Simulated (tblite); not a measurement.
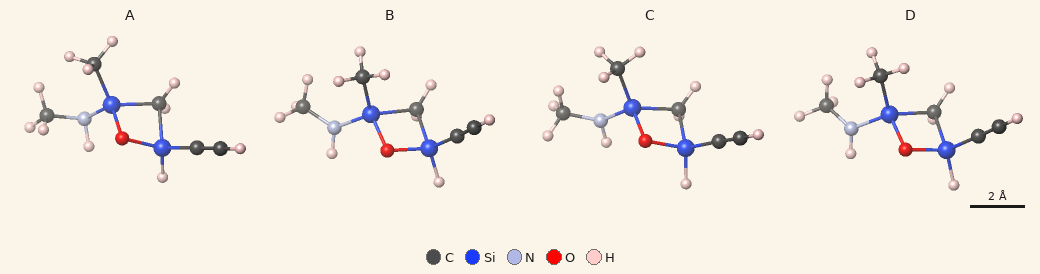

4 geometries from one relaxation of C5H11NOSi2, in shuffled order. A ball-and-stick model, seen at a tilt.

All numbers below come from GFN2-xTB geometry optimisation, gas phase in tblite 0.8.0. 

Question: Put them in the order of the run, from the start to the converged end.

Answer: A, C, B, D. They are steps 0, 69, 171, 239, at +87.8 kJ/mol, +7.59 kJ/mol, +4.06 kJ/mol relative to the last. The atom that moves furthest after the best rigid fit is an H atom (1.57 Å). Largest moves by element: H 1.57 Å, N 0.95 Å, C 0.82 Å, O 0.48 Å, Si 0.38 Å. Among the contacts that change: N–Si 1.788 → 1.711 Å, C–Si 1.852 → 1.926 Å, O–Si 1.718 → 1.655 Å, H–N 1.063 → 1.009 Å. Among the angles between lasting bonds that change: Si–N–C 110.5° → 124.0°, C–Si–N 111.1° → 122.3°, Si–N–H 106.8° → 117.9°. Among other motions, torsion angles change about C–Si by about 60°, O–Si by about 25°, O–Si by about 25°. The energy falls by 87.8 kJ/mol in 239 geometry steps.

Time and hardware: the GFN2-xTB geometry optimisation behind this (20 atoms in its input) took 4.2 s (wall time) on one thread of Arm Neoverse N1, with a peak memory of 0.18 GiB. The host was shared with other jobs.
